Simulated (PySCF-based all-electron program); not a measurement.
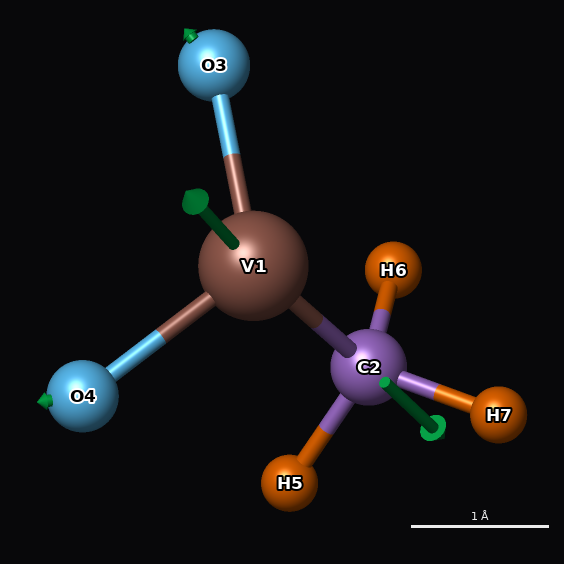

Arrows show the forces on the atoms, 0.08 Å of arrow for 1 eV/Å; forces under a tenth of the largest aren't drawn. The species is neutral and a spin singlet. Level of theory: PBE, all-electron, scalar-relativistic (Koelling-Harmon), large uncontracted Gaussian sets (PySCF-based all-electron program).

Question: Along which bond is the force strongest?

Answer: V1–C2, now 1.632 Å: the forces push its atoms apart, so a first step downhill lengthens it.

List the force components in the frame of the picture (x right, y up, z towards the viewer), in eV/Å.

```tsv
atom	Fx	Fy	Fz
V1	−4.43	4.91	9.18
C2	5.50	−5.18	−9.28
O3	−0.87	1.09	−0.15
O4	−1.33	−0.18	0.33
H5	0.40	−0.17	−0.19
H6	0.34	−0.27	−0.14
H7	0.38	−0.20	0.24
```
